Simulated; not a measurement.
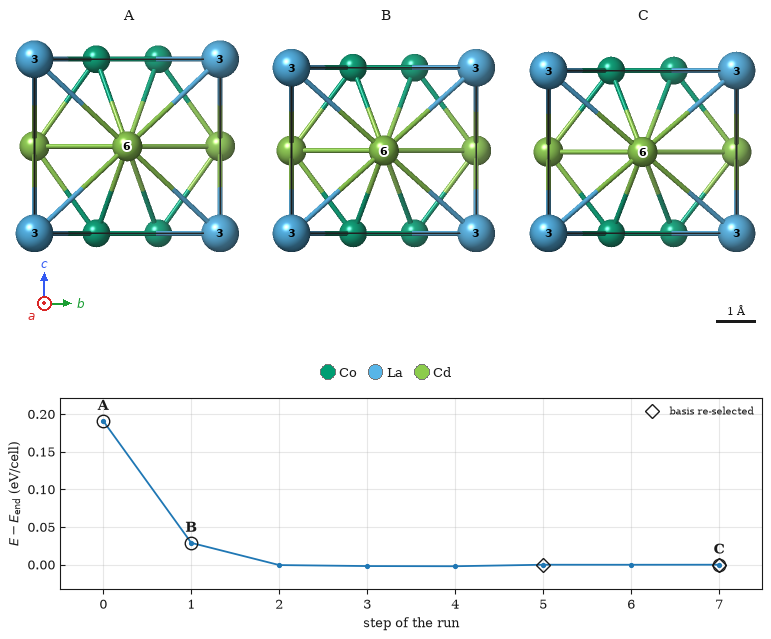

Frames of a relaxation of solid LaCd3Co2 (a generated structure, set up in P6/mmm), marked on the history of the run. The picture is a ball-and-stick view of the cell of the calculation, reduced to other axes, seen along the a axis. Lengths and directions refer to the drawn axes.

These are results of an electronic-structure code, DFT, PAW plane waves, r2SCAN, not measurements.

Input
```yaml
crystal:
  lattice:
    - [2.79076, 4.833737, 0.0]
    - [-2.79076, 4.833737, 0.0]
    - [0.0, 0.0, 4.534421]
  atoms:
    - { symbol: Co, position: [0.3333, 0.3334, 0.0] }
    - { symbol: Co, position: [0.6666, 0.6667, 0.0] }
    - { symbol: La, position: [0.0, 0.0, 0.0] }
    - { symbol: Cd, position: [0.5, 0.5, 0.5] }
    - { symbol: Cd, position: [0.5, 0.0, 0.5] }
    - { symbol: Cd, position: [0.0, 0.5, 0.5] }
  symmetry: { tolerance: 0.0003 }
kpoints:
  mp_grid: { grid: [4, 4, 4], shift: [0, 0, 0] }
magnetization:
  spin_polarized: false
scf:
  occupations: { method: cold, width: 0.005 }
hamiltonian:
  pseudopotentials: { kind: paw }
  xc: r2scan
basis:
  ecutwfc: 500
output:
  forces: true
  stress: true
  eigenvalues: true
relax:
  max_steps: 40
  cell: {}
```

Command:
```bash
dft run input.yaml --threads 1 --pin off --max-ram 2560MiB --backend cpu --events-out ev --progress --plain --runs-dir out
```

Q: What happens along the run?

A: The atoms keep their places relative to the cell (all moves are under 0.005 Å). The volume changes by −4.1 %, with a = b 5.582 → 5.653 Å (+1.3 %), c 4.534 → 4.238 Å (−6.5 %). Some distances before and after: Co1–Cd4 2.781 → 2.675 Å, La3–Cd4 3.596 → 3.533 Å, Co1–La3 3.222 → 3.264 Å, Cd4–Cd5 2.791 → 2.826 Å. The space group stays P6/mmm (No. 191). Over 5 accepted moves (7 points after the start) the energy falls by 0.191 eV per cell of the calculation. All forces vanish by symmetry, so only the cell relaxes. The pressure goes from −3.86 to 0.00 GPa. The SCF was repeated twice at an unchanged geometry on a basis and grid sized afresh for the cell, which shifted the energy by 2.0 meV per cell of the calculation at most. Energy changes below include the shifts from bases selected anew. From step 0 to 1: volume −5.8 %, energy −0.162 eV per cell of the calculation. From step 1 to 7: volume +1.8 %, energy −29.0 meV per cell of the calculation.

| step | E − E(0), meV/atom | pressure, GPa | volume, Å³/atom | note |
| --- | --- | --- | --- | --- |
| 0 | 0.00 | -3.86 | 20.389 |  |
| 1 | -26.98 | 1.32 | 19.206 |  |
| 2 | -31.89 | 0.42 | 19.453 |  |
| 3 | -32.12 | -0.06 | 19.566 |  |
| 4 | -32.15 | -0.01 | 19.553 |  |
| 5 | -31.82 | -0.03 | 19.553 | same geometry, new basis |
| 6 | -31.83 | 0.00 | 19.546 |  |
| 7 | -31.81 | 0.00 | 19.546 | same geometry, new basis |

Time and hardware: the run behind this (6 atoms in its input) took 1.8 min on one thread of Intel Xeon 6975P-C (Granite Rapids), with a peak memory of 0.86 GiB. The host was shared with other jobs. The program was a development build.
